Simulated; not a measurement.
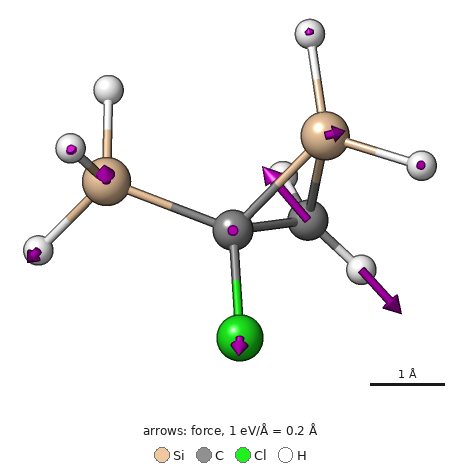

Starting geometry of C2H7ClSi2 (coarse preliminary run) with the computed forces as purple arrows. The picture is a ball-and-stick view, seen face on.

The start comes from a force field.

The calculation used RKS PBE-D4/def2-SVP.

Input
```yaml
crystal:
  periodic: [false, false, false]
  atoms:
    - {symbol: Si, position_ang: [-1.031000, -0.671900, 1.233100]}
    - {symbol: C, position_ang: [0.486900, 0.026900, 0.417400]}
    - {symbol: Cl, position_ang: [1.737700, 0.464400, 1.537700]}
    - {symbol: C, position_ang: [0.974400, -0.460000, -0.931300]}
    - {symbol: Si, position_ang: [0.119700, 1.251500, -0.913500]}
    - {symbol: H, position_ang: [-1.713500, 0.442200, 2.054600]}
    - {symbol: H, position_ang: [-0.764100, -1.804300, 2.080000]}
    - {symbol: H, position_ang: [-2.030700, -1.028900, 0.187900]}
    - {symbol: H, position_ang: [0.302100, -1.180400, -1.414100]}
    - {symbol: H, position_ang: [1.947800, -0.450700, -1.183600]}
    - {symbol: H, position_ang: [-1.138500, 1.157600, -1.673800]}
    - {symbol: H, position_ang: [1.186200, 2.198400, -1.360500]}
basis:
  gaussian: {orbitals: def2-SVP}
hamiltonian: {xc: pbe, dispersion: d4}
relax: {f_tol: 0.03, max_steps: 200}
```

Launched with:
```bash
dft run in.yaml --threads 4 --pin off --events-out ev --progress --plain --max-ram 10444MiB
```

What follows when this structure is relaxed?

It isn't relaxed: the largest force vector, on C4, is 4.90 eV/Å. The final displacements have little in common with the starting forces (cosine between the two patterns 0.26). Si5 moves most after the best rigid fit: 0.26 Å. Largest moves by element: Si 0.26 Å, H 0.26 Å, C 0.12 Å, Cl 0.10 Å. Some distances before and after: C4–H10 1.006 → 1.104 Å, C2–Cl3 1.735 → 1.806 Å, Si1–H7 1.439 → 1.506 Å, C2–Si5 1.845 → 1.898 Å. Among the angles between lasting bonds that change: C4–Si5–H12 104.2° → 118.0°, Si5–C4–H9 108.5° → 121.4°, C4–Si5–H11 108.6° → 120.1°. After 6 accepted moves (7 points after the start) the energy has fallen by 15.2 kcal/mol. Largest force component: 4.9 eV/Å at the start, 0.029 eV/Å at the end. The line search rejected the trial step at point 6 of the run, counted from 0.

Run time: the run behind this (12 atoms in its input) took 13 s on 4 threads of Arm Neoverse V1. The host was shared, so the time is rough. The program was a development build.
